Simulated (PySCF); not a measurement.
C$_{3}$H$_{10}$P$_{2}$

Input file:

```
{"job": {"kind": "nmr", "xc": "PBE0", "basis": "pcSseg-1"}, "charge": 0, "multiplicity": 1}
C     -1.549940    -1.055557    -0.697254
P      0.176787    -0.392253    -0.768375
C     -0.248354     1.407299    -0.813288
C      0.551391    -0.550248     1.053803
P      2.273128    -0.034391     1.522326
H     -2.131998    -0.564071     0.081935
H     -2.026814    -0.893984    -1.662427
H     -1.516257    -2.126553    -0.505937
H      0.658688     2.002339    -0.724995
H     -0.937452     1.670754    -0.011190
H     -0.707385     1.627603    -1.775730
H     -0.166856     0.013775     1.658886
H      0.459419    -1.607353     1.327126
H      2.266219     1.183093     0.841504
H      2.895010    -0.672464     0.451705
```

Launched as:

```sh
OMP_NUM_THREADS=1 python probes_run.py task.json out
```

Geometry: GFN2-xTB.

These are results of PBE0/pcSseg-1, SCF density, gas phase, non-relativistic in PySCF 2.14.0, not measurements.

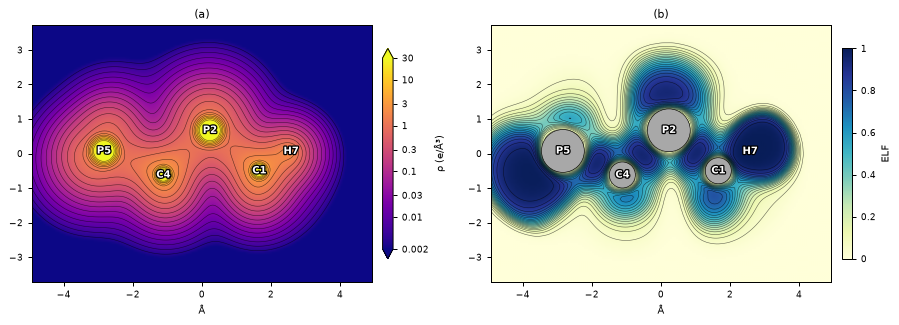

Figure 1. (a) electron density; (b) electron localisation function on the plane of atoms P2, C4 and P5. Grey discs cover the atomic cores in the ELF map.

Q: Interpret the plot.

A: The section cuts through C, P and H sites. C–P (1.85 Å): the density is about 1.1 e/Å³ at the midpoint; the ELF peaks at about 0.95 between the atoms; a covalent bond. C–H (1.09 Å): ρ at the midpoint is about 1.9 e/Å³; the ELF climbs to about 1 towards the hydrogen, as it does in any bond to H (an ordinary covalent bond to hydrogen). The ELF also peaks beside P5 and P2, away from the bonds: lone-pair regions.

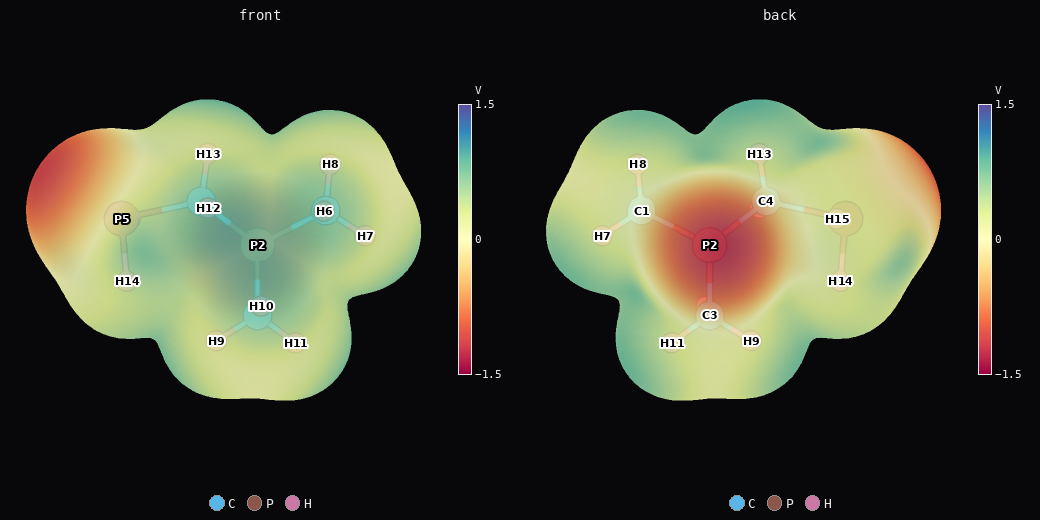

Figure 2. The electrostatic potential painted on the density surface at 0.002 e/bohr³, seen from the front and from behind; red is negative and blue positive.

Q: Which sites attract a positive test charge, and which a negative one?

A: A positive charge is drawn to the negative regions and a negative charge to the positive ones. The most negative region (about −1.3 V, or −30 kcal/mol for a unit charge) lies over P2, the most positive (about +0.9 V, or +21 kcal/mol for a unit charge) over H10, H12 and H13.

Time and hardware: the PBE0/pcSseg-1 NMR shielding run behind this (15 atoms in its input) needed 59 s on one thread (processor not recorded).
